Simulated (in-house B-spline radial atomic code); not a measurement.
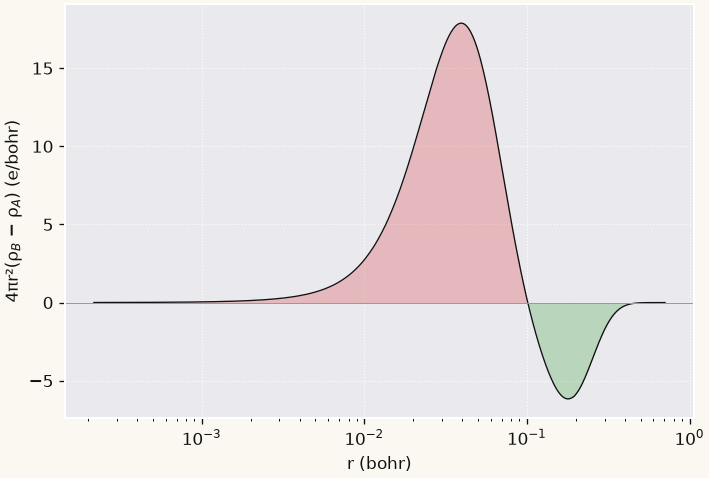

The uranium ion U⁸⁷⁺ was computed in two configurations: [He] 2s1 2p1 4f1 (open shells shared over both j by 2j + 1); [He] 2s1 2p2 (open shells shared over both j by 2j + 1). Level of theory: Dirac-Hartree-Fock, average of configuration, Fermi nucleus, basis-set limit. Computed with an in-house B-spline radial code.

The plot shows the radial density of run B less that of run A; on the logarithmic r axis, areas aren't charges.

Question: Assign A and B and describe the change of the density.

Answer: A is [He] 2s1 2p1 4f1 (open shells shared over both j by 2j + 1); B is [He] 2s1 2p2 (open shells shared over both j by 2j + 1). B holds 0.92 electrons more than A where the difference is positive (most at r = 0.039 bohr) and 0.92 electrons fewer where it is negative (most at r = 0.18 bohr), with no net change. The energy of B less that of A is −22.25 keV.

Run times: of two timed runs behind this, the shorter took 0.19 s of wall time and the longer 0.34 s, on one thread (processor not recorded).
